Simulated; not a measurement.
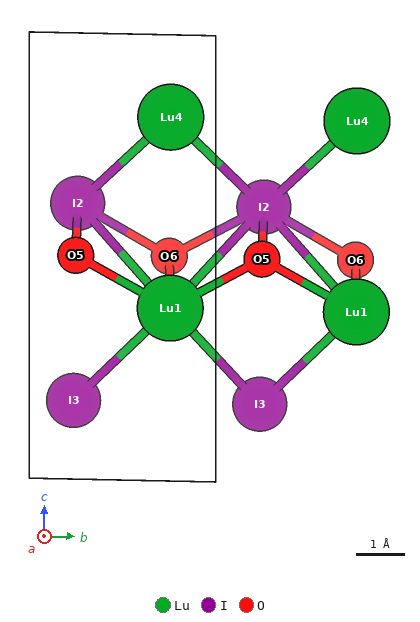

*The starting structure (ball-and-stick view of the cell of the calculation, repeated 1 × 2 × 1, along the a axis; atoms are numbered from 1 in the order of the input).*

# Run report: LuIO, molecular dynamics (part 1 of 3)

LuIO (defect cell, 6 atoms in the cell), computed with DFT with PBE, PAW plane waves, no spin polarisation.

The structure is a cell with a generated defect. Figures and captions count atoms from 1; the log counts them from 0 in places.

## Input
```yaml
crystal:
  lattice:
    - [3.822636, 0.015833, -0.020448]
    - [0.015833, 3.909455, -0.040234]
    - [-0.048696, -0.095816, 9.367324]
  atoms:
    - { symbol: Lu, position: [0.745932, 0.756092, 0.387578] }
    - { symbol: I, position: [0.248127, 0.259292, 0.618307] }
    - { symbol: I, position: [0.248935, 0.237207, 0.176297] }
    - { symbol: Lu, position: [0.762858, 0.759208, 0.815576] }
    - { symbol: O, position: [0.742371, 0.249016, 0.501512] }
    - { symbol: O, position: [0.250973, 0.751331, 0.50383] }
kpoints:
  mp_grid: { grid: [4, 4, 2] }
magnetization:
  spin_polarized: false
scf:
  occupations: { method: gaussian, width: 0.1 }
hamiltonian:
  pseudopotentials: { kind: paw }
  xc: pbe
basis:
  ecutwfc: 420
md:
  timestep: 0.5
  n_steps: 30
  ensemble: nve
  temperature: 300.0
  initial_velocities: maxwell_boltzmann
  seed: 222740
```

Machine: 2 threads of Arm Neoverse N1, 98 GiB of memory available, shared host.

Launched with:
```bash
dft run input.yaml --threads 2 --pin off --max-ram 2560MiB --backend cpu --events-out ev --progress --plain --runs-dir out
```

## Output
```
Warning: md: disabling space-group detection — thermal motion breaks the input geometry's symmetry, so no spatial operation reduces the k-mesh or symmetrises the density; time reversal is kept, so that k and −k are solved as one point where they differ and the mesh holds both, and exact exchange and, on two spinor components, a DFT+U term hold to it where the run has them: on two components no moment then forms, and a state that bears one, which a typed moment (crystal.atoms[].spin; refused beside efield: under a hybrid functional) reaches, can lie lower, under hf by electronvolts; crystal.symmetry.detect: false (a key that needs symmetry detection or time reversal refuses this as the deck is read) with time_reversal: false beside it drops time reversal too
Engine: dft, aarch64-unknown-linux-gnu
Pseudopotentials: kind: paw
Pseudopotential: Lu, paw, valence charge 25, recommended cutoff 420 eV (normal), Lu.paw
Pseudopotential: I, paw, valence charge 17, recommended cutoff 420 eV (normal), I.paw
Pseudopotential: O, paw, valence charge 6, recommended cutoff 420 eV (normal), O.paw
Functional definition: PBE
  parameter kappa = 0.804
  parameter beta = 0.06672455060314922
  exchange = pbe_x(kappa = kappa, mu = beta*pi^2/3)
  correlation = pbe_c(beta = beta)
Crystal: 6 atoms, lattice volume = 139.968 Å³
Basis set: ecut = 420 eV, 2749 PW (Γ), exchange–correlation on 54×54×128 points (8 copies of the dense FFT grid, shifted against one another)
Bands: 58, of which v1, the nominal top of the filled ones, is band 48 counted from 1 (47 counted from 0)
Symmetry: 1 space group operations
k-points: 20 of 32 (time reversal used)
Non-local potential: Lu, projectors of the file, l = 0: 3, l = 1: 2, l = 2: 2, l = 3: 3
Non-local potential: I, projectors of the file, l = 0: 2, l = 1: 2, l = 2: 2, l = 3: 2
Non-local potential: O, projectors of the file, l = 0: 2, l = 1: 2, l = 2: 1
PAW form: soft (Blöchl's): semilocal exchange-correlation on the pseudo side does not see the compensation charge
PAW one-centre angular grid: Lu, 590 points (default); XC on 64 Gauss nodes
PAW one-centre angular grid: I, 590 points (default); XC on 64 Gauss nodes
PAW one-centre angular grid: O, 110 points (default); XC on 64 Gauss nodes
Initial density: superposition of atomic densities (neutral atoms: chi_scale 0, normalization atom), corrected by the library's trained network
Initial wavefunctions: pseudopotential atomic-orbital guess
Functional: x = pbe(κ = 0.804, μ = 0.2195149727645171), c = pbe(β = 0.06672455060314922)
SCF iter   1: F=—  HF=-45625.301123 eV  |F-HF|=—  |Δ(HF+E_count)|=         —  Δρ=6.38e-3  dr2=7.92e-2  ethr=1.77e-3  ⟨swp⟩=7.6  Hψ=5081  notcnv=0  defer=3
preconditioner: auto → LDOS  [metal: Δε(μ)=0.061 eV  Ē_g=9.066 eV  σ=0.100 eV  W_gap=0.33  n_scr=40 (ndim 8)  ℏωp=24.3 eV  f_vac=0.085  D(μ)=6.19/eV (n_scr^D=56)  β→1.0]
SCF iter   2: F=—  HF=-45625.286641 eV  |F-HF|=—  |Δ(HF+E_count)|=   1.45e-2  Δρ=4.29e-3  dr2=4.19e-2  ethr=8.25e-5  ⟨swp⟩=3.0  Hψ=3111  notcnv=0  defer=62
SCF iter   3: F=—  HF=-45625.282875 eV  |F-HF|=—  |Δ(HF+E_count)|=   3.77e-3  Δρ=1.91e-3  dr2=8.72e-3  ethr=4.36e-5  ⟨swp⟩=3.0  Hψ=2084  notcnv=0  defer=62
SCF iter   4: F=—  HF=-45625.282229 eV  |F-HF|=—  |Δ(HF+E_count)|=   6.46e-4  Δρ=9.37e-4  dr2=2.41e-3  ethr=9.09e-6  ⟨swp⟩=2.5  Hψ=2134  notcnv=0  defer=62
SCF iter   5: F=—  HF=-45625.281394 eV  |F-HF|=—  |Δ(HF+E_count)|=   8.35e-4  Δρ=6.70e-4  dr2=1.42e-3  ethr=2.51e-6  ⟨swp⟩=2.0  Hψ=2263  notcnv=0  defer=62
SCF iter   6: F=—  HF=-45625.281260 eV  |F-HF|=—  |Δ(HF+E_count)|=   1.34e-4  Δρ=3.55e-4  dr2=4.80e-4  ethr=1.48e-6  ⟨swp⟩=1.4  Hψ=1142  notcnv=0  defer=62
SCF iter   7: F=—  HF=-45625.281236 eV  |F-HF|=—  |Δ(HF+E_count)|=   2.39e-5  Δρ=1.59e-4  dr2=5.23e-5  ethr=5.00e-7  ⟨swp⟩=2.0  Hψ=1904  notcnv=0  defer=62
SCF iter   8: F=—  HF=-45625.281204 eV  |F-HF|=—  |Δ(HF+E_count)|=   3.25e-5  Δρ=1.06e-4  dr2=1.66e-5  ethr=5.45e-8  ⟨swp⟩=2.2  Hψ=2054  notcnv=0  defer=62
SCF iter   9: F=—  HF=-45625.281204 eV  |F-HF|=—  |Δ(HF+E_count)|=   4.05e-7  Δρ=7.39e-5  dr2=7.61e-6  ethr=1.73e-8  ⟨swp⟩=2.0  Hψ=1971  notcnv=0  defer=62
SCF iter  10: F=—  HF=-45625.281202 eV  |F-HF|=—  |Δ(HF+E_count)|=   2.40e-6  Δρ=4.51e-5  dr2=3.21e-6  ethr=7.93e-9  ⟨swp⟩=2.1  Hψ=1761  notcnv=0  defer=62
SCF iter  11: F=—  HF=-45625.281201 eV  |F-HF|=—  |Δ(HF+E_count)|=   3.89e-7  Δρ=2.11e-5  dr2=6.73e-7  ethr=3.35e-9  ⟨swp⟩=2.0  Hψ=1631  notcnv=0  defer=62
SCF iter  12: F=—  HF=-45625.281201 eV  |F-HF|=—  |Δ(HF+E_count)|=   4.51e-8  Δρ=8.02e-6  dr2=1.28e-7  ethr=7.01e-10  ⟨swp⟩=2.0  Hψ=1893  notcnv=0  defer=62
SCF iter  13: F=—  HF=-45625.281201 eV  |F-HF|=—  |Δ(HF+E_count)|=   5.49e-9  Δρ=2.65e-6  dr2=1.04e-8  ethr=1.33e-10  ⟨swp⟩=2.0  Hψ=2040  notcnv=0  defer=62
SCF iter  14: F=-45625.281201 eV  HF=-45625.281201 eV  |F-HF|=4.97e-9  |Δ(HF+E_count)|=  6.04e-10  Δρ=1.38e-6  dr2=3.91e-9  ethr=6.25e-12  ⟨swp⟩=6.6  Hψ=6173  notcnv=0
SCF 1 converged in 14 iterations: F = -45625.281201 eV  dr2 = 3.91e-9
  greatest PAW one-centre occupation: 0.999 electrons in one spin orbital (limit 2), on the I atom at site 1 (counted from 0), in its partial waves of l = 2
md step     0: t =     0.00 fs  T =   300.0 K  F+E_penalty+E_count = -45625.28120133 eV  E_kin = 0.193890 eV  conserved = -45625.08731133 eV  (14 SCF iters)
Initial density: handed on by an earlier stage of this run
Initial wavefunctions: those handed on with the density
iter 1 solved again at ethr=7.46e-7 eV; its pass at ethr=3.10e-3 eV (dr2=7.16e-4 eV) is discarded
SCF iter   1: F=—  HF=-45625.293321 eV  |F-HF|=—  |Δ(HF+E_count)|=         —  Δρ=4.89e-4  dr2=7.71e-4  ethr=7.46e-7  ⟨swp⟩=2.2  Hψ=4957  notcnv=0
preconditioner: auto → LDOS  [metal: Δε(μ)=0.043 eV  Ē_g=9.055 eV  σ=0.100 eV  W_gap=0.24  n_scr=40 (ndim 8)  ℏωp=24.3 eV  f_vac=0.088  D(μ)=5.62/eV (n_scr^D=56)  β→1.0]
SCF iter   2: F=—  HF=-45625.293268 eV  |F-HF|=—  |Δ(HF+E_count)|=   5.31e-5  Δρ=3.44e-4  dr2=1.42e-4  ethr=7.46e-7  ⟨swp⟩=2.0  Hψ=1888  notcnv=0
SCF iter   3: F=—  HF=-45625.293232 eV  |F-HF|=—  |Δ(HF+E_count)|=   3.51e-5  Δρ=9.05e-5  dr2=1.61e-5  ethr=1.48e-7  ⟨swp⟩=2.9  Hψ=2134  notcnv=0
SCF iter   4: F=—  HF=-45625.293200 eV  |F-HF|=—  |Δ(HF+E_count)|=   3.25e-5  Δρ=5.13e-5  dr2=4.29e-6  ethr=1.68e-8  ⟨swp⟩=2.4  Hψ=2085  notcnv=0
SCF iter   5: F=—  HF=-45625.293198 eV  |F-HF|=—  |Δ(HF+E_count)|=   2.32e-6  Δρ=2.85e-5  dr2=1.02e-6  ethr=4.47e-9  ⟨swp⟩=2.5  Hψ=2141  notcnv=0
SCF iter   6: F=—  HF=-45625.293198 eV  |F-HF|=—  |Δ(HF+E_count)|=   8.23e-8  Δρ=1.71e-5  dr2=4.18e-7  ethr=1.06e-9  ⟨swp⟩=2.1  Hψ=2047  notcnv=0
SCF iter   7: F=—  HF=-45625.293198 eV  |F-HF|=—  |Δ(HF+E_count)|=   1.71e-9  Δρ=1.03e-5  dr2=1.77e-7  ethr=4.36e-10  ⟨swp⟩=1.6  Hψ=1204  notcnv=0
SCF iter   8: F=—  HF=-45625.293198 eV  |F-HF|=—  |Δ(HF+E_count)|=   6.88e-9  Δρ=3.88e-6  dr2=3.59e-8  ethr=1.84e-10  ⟨swp⟩=2.0  Hψ=1764  notcnv=0
SCF iter   9: F=—  HF=-45625.293198 eV  |F-HF|=—  |Δ(HF+E_count)|=   1.72e-9  Δρ=2.43e-6  dr2=1.13e-8  ethr=3.74e-11  ⟨swp⟩=2.6  Hψ=2227  notcnv=0
SCF iter  10: F=-45625.293198 eV  HF=-45625.293198 eV  |F-HF|=3.05e-9  |Δ(HF+E_count)|=   4.87e-9  Δρ=1.09e-6  dr2=3.44e-9  ethr=6.25e-12  ⟨swp⟩=6.2  Hψ=5973  notcnv=0
SCF 2 converged in 10 iterations: F = -45625.293198 eV  dr2 = 3.44e-9
md step     1: t =     0.50 fs  T =   318.6 K  F+E_penalty+E_count = -45625.29319753 eV  E_kin = 0.205881 eV  conserved = -45625.08731691 eV  (10 SCF iters)
[... from here on the SCF iterations and repeated set-up lines of each step are left out, up to the last step ...]
SCF 3 converged in 10 iterations: F = -45625.309479 eV  dr2 = 3.07e-9
md step     2: t =     1.00 fs  T =   343.7 K  F+E_penalty+E_count = -45625.30947900 eV  E_kin = 0.222155 eV  conserved = -45625.08732360 eV  (10 SCF iters)
SCF 4 converged in 10 iterations: F = -45625.329940 eV  dr2 = 4.11e-9
md step     3: t =     1.50 fs  T =   375.4 K  F+E_penalty+E_count = -45625.32994001 eV  E_kin = 0.242609 eV  conserved = -45625.08733145 eV  (10 SCF iters)
SCF 5 converged in 9 iterations: F = -45625.354457 eV  dr2 = 5.65e-9
md step     4: t =     2.00 fs  T =   413.3 K  F+E_penalty+E_count = -45625.35445692 eV  E_kin = 0.267116 eV  conserved = -45625.08734045 eV  (9 SCF iters)
SCF 6 converged in 3 iterations: F = -45625.382888 eV  dr2 = 1.11e-9
md step     5: t =     2.50 fs  T =   457.3 K  F+E_penalty+E_count = -45625.38288782 eV  E_kin = 0.295537 eV  conserved = -45625.08735073 eV  (3 SCF iters)
SCF 7 converged in 4 iterations: F = -45625.415072 eV  dr2 = 1.50e-9
md step     6: t =     3.00 fs  T =   507.1 K  F+E_penalty+E_count = -45625.41507191 eV  E_kin = 0.327710 eV  conserved = -45625.08736222 eV  (4 SCF iters)
SCF 8 converged in 3 iterations: F = -45625.450829 eV  dr2 = 2.42e-9
md step     7: t =     3.50 fs  T =   562.4 K  F+E_penalty+E_count = -45625.45082906 eV  E_kin = 0.363454 eV  conserved = -45625.08737497 eV  (3 SCF iters)
SCF 9 converged in 3 iterations: F = -45625.489959 eV  dr2 = 9.67e-10
md step     8: t =     4.00 fs  T =   622.9 K  F+E_penalty+E_count = -45625.48995913 eV  E_kin = 0.402570 eV  conserved = -45625.08738920 eV  (3 SCF iters)
SCF 10 converged in 3 iterations: F = -45625.532242 eV  dr2 = 3.76e-9
md step     9: t =     4.50 fs  T =   688.3 K  F+E_penalty+E_count = -45625.53224171 eV  E_kin = 0.444837 eV  conserved = -45625.08740498 eV  (3 SCF iters)
SCF 11 converged in 11 iterations: F = -45625.577436 eV  dr2 = 8.67e-10
md step    10: t =     5.00 fs  T =   758.2 K  F+E_penalty+E_count = -45625.57743602 eV  E_kin = 0.490014 eV  conserved = -45625.08742199 eV  (11 SCF iters)
SCF 12 converged in 3 iterations: F = -45625.625281 eV  dr2 = 2.17e-9
md step    11: t =     5.50 fs  T =   832.2 K  F+E_penalty+E_count = -45625.62528140 eV  E_kin = 0.537841 eV  conserved = -45625.08743999 eV  (3 SCF iters)
SCF 13 converged in 3 iterations: F = -45625.675498 eV  dr2 = 1.62e-9
md step    12: t =     6.00 fs  T =   909.9 K  F+E_penalty+E_count = -45625.67549843 eV  E_kin = 0.588039 eV  conserved = -45625.08745896 eV  (3 SCF iters)
SCF 14 converged in 3 iterations: F = -45625.727791 eV  dr2 = 2.51e-9
md step    13: t =     6.50 fs  T =   990.7 K  F+E_penalty+E_count = -45625.72779133 eV  E_kin = 0.640313 eV  conserved = -45625.08747875 eV  (3 SCF iters)
SCF 15 converged in 3 iterations: F = -45625.781852 eV  dr2 = 3.79e-9
md step    14: t =     7.00 fs  T =  1074.4 K  F+E_penalty+E_count = -45625.78185161 eV  E_kin = 0.694353 eV  conserved = -45625.08749885 eV  (3 SCF iters)
SCF 16 converged in 3 iterations: F = -45625.837363 eV  dr2 = 2.19e-9
md step    15: t =     7.50 fs  T =  1160.2 K  F+E_penalty+E_count = -45625.83736277 eV  E_kin = 0.749844 eV  conserved = -45625.08751912 eV  (3 SCF iters)
SCF 17 converged in 2 iterations: F = -45625.894004 eV  dr2 = 4.35e-9
md step    16: t =     8.00 fs  T =  1247.8 K  F+E_penalty+E_count = -45625.89400415 eV  E_kin = 0.806464 eV  conserved = -45625.08753993 eV  (2 SCF iters)
SCF 18 converged in 4 iterations: F = -45625.951452 eV  dr2 = 1.91e-9
md step    17: t =     8.50 fs  T =  1336.7 K  F+E_penalty+E_count = -45625.95145210 eV  E_kin = 0.863891 eV  conserved = -45625.08756136 eV  (4 SCF iters)
SCF 19 converged in 3 iterations: F = -45626.009377 eV  dr2 = 2.08e-9
md step    18: t =     9.00 fs  T =  1426.3 K  F+E_penalty+E_count = -45626.00937651 eV  E_kin = 0.921793 eV  conserved = -45625.08758370 eV  (3 SCF iters)
SCF 20 converged in 4 iterations: F = -45626.067434 eV  dr2 = 1.65e-9
md step    19: t =     9.50 fs  T =  1516.1 K  F+E_penalty+E_count = -45626.06743401 eV  E_kin = 0.979826 eV  conserved = -45625.08760776 eV  (4 SCF iters)
SCF 21 converged in 9 iterations: F = -45626.125261 eV  dr2 = 1.61e-9
md step    20: t =    10.00 fs  T =  1605.5 K  F+E_penalty+E_count = -45626.12526075 eV  E_kin = 1.037627 eV  conserved = -45625.08763376 eV  (9 SCF iters)
SCF 22 converged in 4 iterations: F = -45626.182469 eV  dr2 = 2.35e-9
md step    21: t =    10.50 fs  T =  1694.0 K  F+E_penalty+E_count = -45626.18246914 eV  E_kin = 1.094808 eV  conserved = -45625.08766131 eV  (4 SCF iters)
SCF 23 converged in 4 iterations: F = -45626.238653 eV  dr2 = 4.92e-10
md step    22: t =    11.00 fs  T =  1780.9 K  F+E_penalty+E_count = -45626.23865267 eV  E_kin = 1.150964 eV  conserved = -45625.08768909 eV  (4 SCF iters)
SCF 24 converged in 5 iterations: F = -45626.293402 eV  dr2 = 2.96e-10
md step    23: t =    11.50 fs  T =  1865.5 K  F+E_penalty+E_count = -45626.29340184 eV  E_kin = 1.205687 eV  conserved = -45625.08771514 eV  (5 SCF iters)
SCF 25 converged in 3 iterations: F = -45626.346327 eV  dr2 = 1.60e-9
md step    24: t =    12.00 fs  T =  1947.4 K  F+E_penalty+E_count = -45626.34632677 eV  E_kin = 1.258589 eV  conserved = -45625.08773815 eV  (3 SCF iters)
SCF 26 converged in 3 iterations: F = -45626.397075 eV  dr2 = 1.09e-9
md step    25: t =    12.50 fs  T =  2025.9 K  F+E_penalty+E_count = -45626.39707532 eV  E_kin = 1.309318 eV  conserved = -45625.08775762 eV  (3 SCF iters)
SCF 27 converged in 3 iterations: F = -45626.445341 eV  dr2 = 1.39e-9
md step    26: t =    13.00 fs  T =  2100.5 K  F+E_penalty+E_count = -45626.44534072 eV  E_kin = 1.357567 eV  conserved = -45625.08777366 eV  (3 SCF iters)
SCF 28 converged in 3 iterations: F = -45626.490864 eV  dr2 = 5.91e-10
md step    27: t =    13.50 fs  T =  2170.9 K  F+E_penalty+E_count = -45626.49086350 eV  E_kin = 1.403077 eV  conserved = -45625.08778616 eV  (3 SCF iters)
SCF 29 converged in 3 iterations: F = -45626.533431 eV  dr2 = 7.72e-10
md step    28: t =    14.00 fs  T =  2236.8 K  F+E_penalty+E_count = -45626.53343132 eV  E_kin = 1.445636 eV  conserved = -45625.08779546 eV  (3 SCF iters)
SCF 30 converged in 3 iterations: F = -45626.572874 eV  dr2 = 1.55e-9
md step    29: t =    14.50 fs  T =  2297.8 K  F+E_penalty+E_count = -45626.57287436 eV  E_kin = 1.485072 eV  conserved = -45625.08780259 eV  (3 SCF iters)
iter 1 solved again at ethr=7.80e-6 eV; its pass at ethr=3.10e-3 eV (dr2=7.48e-3 eV) is discarded
```

Cost: the run behind this (6 atoms in its input) took 5.2 min (wall time) on 2 threads of Arm Neoverse N1. The machine was shared, so the time is rough. The program was a development build.
